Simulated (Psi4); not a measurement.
# PBE0/def2-SVP run of C3H3BN2 (SMILES CB(C#N)C#N)

Aim: the vertical singlet–triplet gap of C3H3BN2 at PBE0/def2-SVP, from 2 runs. 

Program for the calculation: Psi4 1.11.

1 further run of the same task is left out (set aside as unsound or not needed).

**1. The system as given**

C3H3BN2: 9 atoms, total charge 0, spin state singlet. As SMILES, `CB(C#N)C#N`. The shape is that of a PBE0-D4/def2-TZVP optimisation.

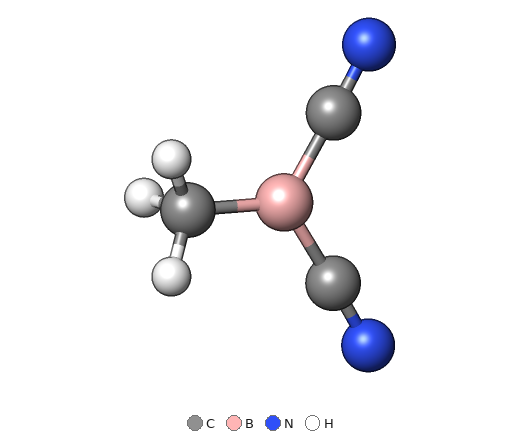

Viewed from a chosen angle; carbon grey, boron pink, nitrogen blue, hydrogen white.

**2. Energy and gradient at PBE0/def2-SVP**

c3h3bn2.inp

```
memory 1.6 GB

molecule m {
  0 1
  C     -0.394000    -0.580900     0.985200
  B      0.161500     0.158400    -0.251000
  C      0.828000    -0.599000    -1.404100
  N      1.327400    -1.198500    -2.252300
  C      0.022200     1.676300    -0.406500
  N     -0.094800     2.819700    -0.490600
  H     -1.433900    -0.843700     0.730200
  H      0.116700    -1.521300     1.194100
  H     -0.444700     0.042800     1.878000
  symmetry c1
}

set reference rks
set puream true
set e_convergence 1e-09
set d_convergence 1e-08
set scf_type pk
set dft_radial_points 99
set dft_spherical_points 590

gradient("pbe0/def2-SVP")
```

On the command line:

```
$ psi4 -n 1 c3h3bn2.inp c3h3bn2.out
```

c3h3bn2.out:

```text
[...]
  Running in c1 symmetry.
[...]
  Nuclear repulsion =  159.292905377625175
[...]
  Multiplicity = 1
[...]
  Nalpha       = 20
  Nbeta        = 20
[...]
    Number of basis functions: 99
[...]
   @RKS iter   1:  -249.70642428129457   -8.24649e-01   7.08528e-03 ADIIS/DIIS
[...]
   @RKS iter  12:  -249.96561406196588   -3.46745e-12   4.39485e-09 DIIS
[...]
    Orbital Energies [Eh]
    ---------------------
    Doubly Occupied:
       1A    -14.427461     2A    -14.427438     3A    -10.282508
       4A    -10.282441     5A    -10.257782     6A     -6.882323
       7A     -0.952761     8A     -0.949877     9A     -0.771522
      10A     -0.655507    11A     -0.560155    12A     -0.462288
      13A     -0.447193    14A     -0.445373    15A     -0.406940
      16A     -0.401853    17A     -0.397609    18A     -0.385718
      19A     -0.376427    20A     -0.372684
[...]
  @RKS Final Energy:  -249.96561406196588
   => Energetics <=
    Nuclear Repulsion Energy =            159.2929053776251749
    One-Electron Energy =                -651.3431159485834314
    Two-Electron Energy =                 268.4896782572800475
    DFT Exchange-Correlation Energy =     -26.4050817482876710
    Empirical Dispersion Energy =           0.0000000000000000
    VV10 Nonlocal Energy =                  0.0000000000000000
    Total Energy =                       -249.9656140619658800
[...]
 Multipole Moments:
 ------------------------------------------------------------------------------------
     Multipole            Electronic (a.u.)      Nuclear  (a.u.)        Total (a.u.)
 ------------------------------------------------------------------------------------
 L = 1.  Multiply by 2.5417464519 to convert [e a0] to [Debye]
 Dipole X            :          1.8219862           -2.3491844           -0.5271982
 Dipole Y            :          2.3241945           -2.9990612           -0.6748667
 Dipole Z            :         -3.8220797            4.9336551            1.1115753
 Magnitude           :                                                    1.4032045
[...]
  -Total Gradient:
     Atom            X                  Y                   Z
    ------   -----------------  -----------------  -----------------
       1       -0.000743256212    -0.000596003162     0.000769717113
       2        0.000358953695     0.000596435867    -0.001115076453
       3        0.006541678841    -0.007448271243    -0.011023570058
       4       -0.009000229446     0.010602601602     0.015340753866
       5       -0.001333413180     0.014876359805    -0.001320898078
       6        0.002044858438    -0.020672222838     0.001694211678
       7        0.004435372444     0.000957306405     0.001387045860
       8       -0.002651252899     0.004962483445    -0.001060026944
       9        0.000345947663    -0.003280930828    -0.004668160562
[...]
```

Wall time 18 s (1 thread of AMD EPYC 9R45 (Zen 5), shared host); peak memory 0.79 GiB.

**3. The triplet: the energy at UPBE0/def2-SVP**

run.py

```python
import psi4

psi4.set_memory(1600000000)
psi4.set_num_threads(1)
psi4.core.set_output_file('c3h3bn2.out', False)

geom = psi4.geometry("""
0 3
C     -0.74455209    -1.09774191     1.86175818
B      0.30519077     0.29933262    -0.47432126
C      1.56469323    -1.13194595    -2.65336445
N      2.50842246    -2.26483676    -4.25623015
C      0.04195192     3.16774790    -0.76817367
N     -0.17914604     5.32846075    -0.92709964
H     -2.70967829    -1.59436193     1.37987802
H      0.22053104    -2.87484035     2.25652197
H     -0.84036121     0.08088028     3.54890566
units bohr
symmetry c1
no_reorient
no_com
""")

options = {'basis': 'def2-SVP', 'reference': 'uks', 'puream': True, 'e_convergence': 1e-09, 'd_convergence': 1e-08, 'scf_type': 'pk', 'dft_radial_points': 99, 'dft_spherical_points': 590, 'maxiter': 100}
psi4.set_options(options)

E, wfn = psi4.energy("PBE0", return_wfn=True)
psi4.oeprop(wfn, "MULLIKEN_CHARGES", "MAYER_INDICES", "DIPOLE", title="PBE0")
print(f'total energy {E:.8f} hartree = {E * 27.211386:.5f} eV')
for k, v in sorted(psi4.core.scalar_variables().items()):
    print(f'{k:45s} {v:18.10f}')
```

On the command line:

```
$ python run.py
```

c3h3bn2.out, cut to the lines that bear on the results:

```text
[...]
  Running in c1 symmetry.
[...]
  Nuclear repulsion =  159.292905466644982
[...]
  Multiplicity = 3
[...]
  Nalpha       = 21
  Nbeta        = 19
[...]
    Number of basis functions: 99
[...]
   @UKS iter   1:  -249.51624289552626   -6.34468e-01   6.93498e-03 DIIS/ADIIS
[...]
   @UKS iter  35:  -249.79277410968336    6.36646e-12   8.34289e-09 DIIS
[...]
   @S^2 Observed:                2.029525672E+00
[...]
  @UKS Final Energy:  -249.79277410968336
   => Energetics <=
    Nuclear Repulsion Energy =            159.2929054666449815
    One-Electron Energy =                -650.8882102266422862
    Two-Electron Energy =                 268.1934383567628402
    DFT Exchange-Correlation Energy =     -26.3909077064488997
    Empirical Dispersion Energy =           0.0000000000000000
    VV10 Nonlocal Energy =                  0.0000000000000000
    Total Energy =                       -249.7927741096833643
[...]
 Multipole Moments:
 ------------------------------------------------------------------------------------
     Multipole            Electronic (a.u.)      Nuclear  (a.u.)        Total (a.u.)
 ------------------------------------------------------------------------------------
 L = 1.  Multiply by 2.5417464519 to convert [e a0] to [Debye]
 Dipole X            :        -19.8260852           19.6739387           -0.1521465
 Dipole Y            :        -24.3608139           24.1820693           -0.1787446
 Dipole Z            :         41.1110820          -40.8282888            0.2827932
 Magnitude           :                                                    0.3675189
[...]
  Mulliken Charges: (a.u.)
   Center  Symbol    Alpha    Beta     Spin     Total
       1     C     3.03310  3.09316 -0.06006 -0.12626
       2     B     2.93396  2.26701  0.66695 -0.20097
       3     C     3.01332  2.94715  0.06617  0.03953
       4     N     3.79319  3.18624  0.60695  0.02056
       5     C     3.01328  2.94723  0.06605  0.03949
       6     N     3.79319  3.18626  0.60693  0.02055
       7     H     0.47888  0.44572  0.03316  0.07540
       8     H     0.47060  0.46355  0.00705  0.06585
       9     H     0.47048  0.46368  0.00680  0.06584
   Total alpha = 21.00000, Total beta = 19.00000, Total charge = -0.00000
[...]
```

On the terminal:

```text
total energy -249.79277411 hartree = -6797.20760 eV
CURRENT ENERGY                                   -249.7927741097
CURRENT REFERENCE ENERGY                         -249.7927741097
DD SOLVATION ENERGY                                 0.0000000000
DFT FUNCTIONAL TOTAL ENERGY                      -249.7927741097
DFT TOTAL ENERGY                                 -249.7927741097
DFT VV10 ENERGY                                     0.0000000000
DFT XC ENERGY                                     -26.3909077064
GRID ELECTRONS ALPHA                               20.9999995628
GRID ELECTRONS BETA                                18.9999999909
GRID ELECTRONS TOTAL                               39.9999995537
NUCLEAR REPULSION ENERGY                          159.2929054666
ONE-ELECTRON ENERGY                              -650.8882102266
PCM POLARIZATION ENERGY                             0.0000000000
PE ENERGY                                           0.0000000000
SCF ITERATION ENERGY                             -249.7927741097
SCF ITERATIONS                                     35.0000000000
SCF TOTAL ENERGY                                 -249.7927741097
TWO-ELECTRON ENERGY                               268.1934383568
XC GRID RADIAL POINTS                              99.0000000000
XC GRID SPHERICAL POINTS                          590.0000000000
XC GRID TOTAL POINTS                           496764.0000000000
```

It took 56 s on 1 thread of AMD EPYC 9R45 (Zen 5), shared host; peak memory 0.79 GiB.

**4. Results**

At PBE0/def2-SVP:

```
                                        quantity          value
                           singlet: total energy  -249.96561 Eh
                          singlet: dipole moment         3.57 D
                            singlet: HOMO energy      -10.14 eV
                            singlet: LUMO energy       -3.66 eV
                          singlet: HOMO–LUMO gap        6.48 eV
               singlet: largest force on an atom     1.072 eV/Å
                           triplet: total energy  -249.79277 Eh
                          triplet: dipole moment         0.93 D
     triplet: HOMO energy (highest over α and β)       -5.71 eV
                                   triplet: ⟨S²⟩          2.030
vertical energy of the triplet above the singlet       4.703 eV
```

**Reading.** At this shape the triplet lies 4.70 eV (108 kcal/mol) above the singlet. The largest force (singlet) is 1.07 eV/Å: the shape isn't a stationary point for this species at this level.
